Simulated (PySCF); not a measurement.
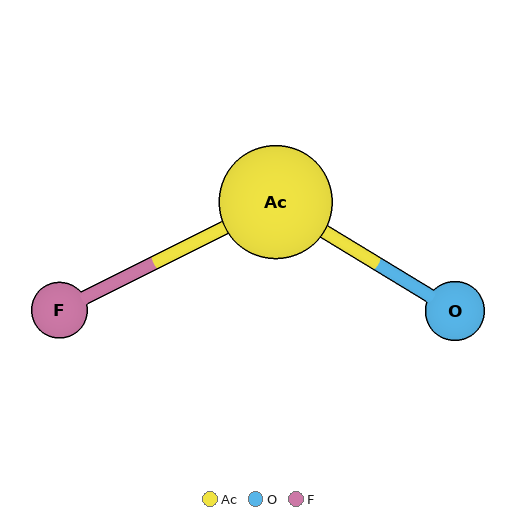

Rendered structure (ball-and-stick style). Every bond is drawn as one stick, whatever its order.

Charge 0, singlet. The geometry was computed by an optimisation with PBE0/RSC97/def2-SVP with core potentials.

Description:

The molecule is AcOF. The point group is Cs. Coordination: 1 Ac bent.

More results for the same structure follow; atom numbers are the same in all pictures, views and colours differ.

### Geometry

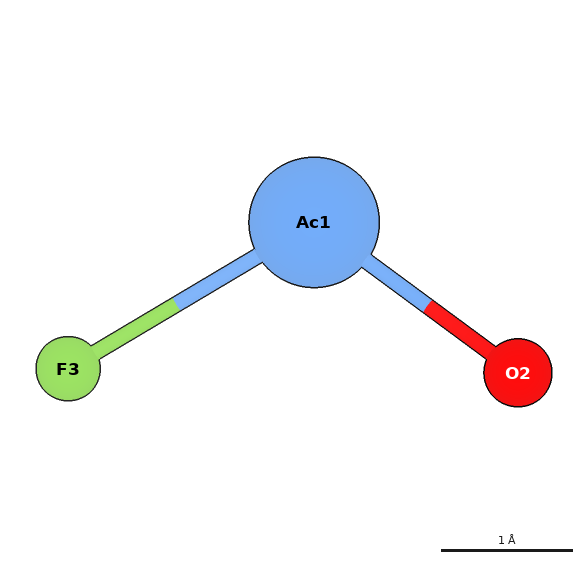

Atoms carry their numbers in the input.

List the bonds and their lengths.

```json
{"bond": "Ac1–O2", "length (Å)": "1.965"}
{"bond": "Ac1–F3", "length (Å)": "2.200"}
```

### Electronic properties

Method: RKS-based PBE0, Ac Stuttgart RSC 1997 with ECP60, O def2-SVP, F def2-SVP; scalar-relativistic core potentials; density fitting (PySCF 2.14.0).

Predict the main results.

- dipole moment: 7.68 D
- HOMO energy (Kohn–Sham orbital): −6.15 eV
- LUMO energy (Kohn–Sham orbital): −2.10 eV
- HOMO–LUMO gap: 4.06 eV
- mean static polarisability: 41.5 bohr³
- ideal-gas entropy at 298 K (rigid rotor, harmonic): 297.8 J/(mol K)
- harmonic zero-point energy: 8.4 kJ/mol

### Vibrations

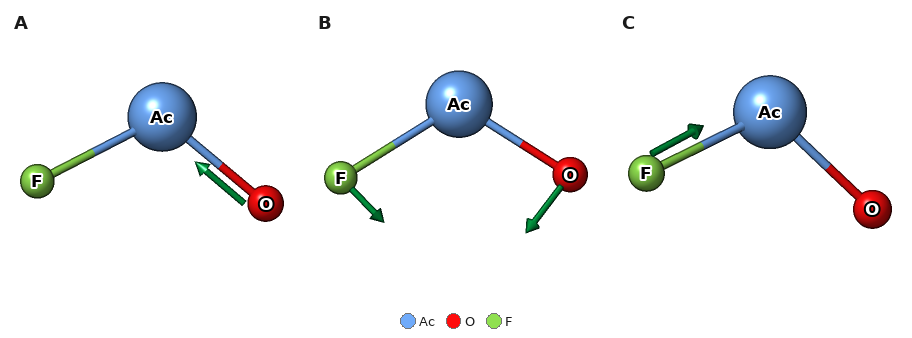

3 normal modes of one molecule or complex, as arrows. Harmonic vibrations computed with RKS-based PBE0, Ac Stuttgart RSC 1997 with ECP60, O def2-SVP, F def2-SVP; scalar-relativistic core potentials; density fitting (PySCF 2.14.0) at a stationary point of the same level.

Match the panels to the wavenumbers 137 cm⁻¹, 507 cm⁻¹, 763 cm⁻¹.

A: 763 cm⁻¹, Ac–O stretching
B: 137 cm⁻¹, F–Ac–O bending
C: 507 cm⁻¹, Ac–F stretching

### Charges

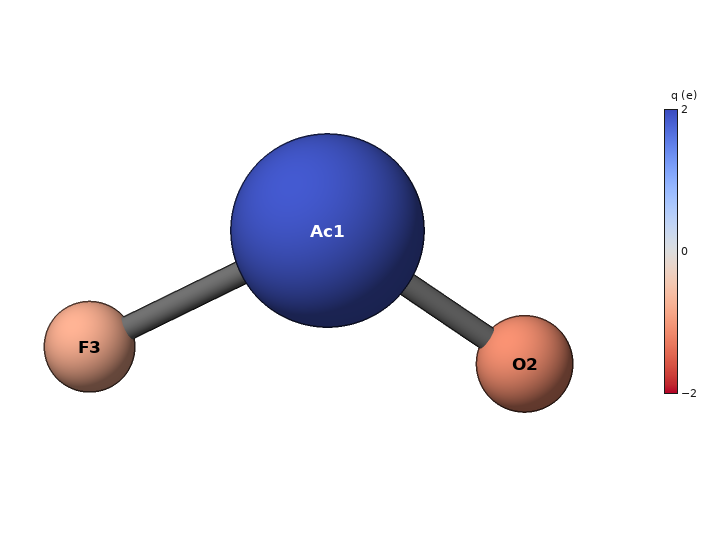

Atoms are coloured by their atomic polar tensor charges. Properties computed with RKS-based PBE0, Ac Stuttgart RSC 1997 with ECP60, O def2-SVP, F def2-SVP; scalar-relativistic core potentials; density fitting (PySCF 2.14.0).

List the atomic polar tensor charges.

| atom | value (e) |
| --- | --- |
| Ac1 | 1.90 |
| O2 | −1.11 |
| F3 | −0.79 |

The search tried a few shapes and spins; others may lie lower.

The PySCF run behind this (3 atoms in its input) took 48 s of wall time on 4 threads (processor not recorded).
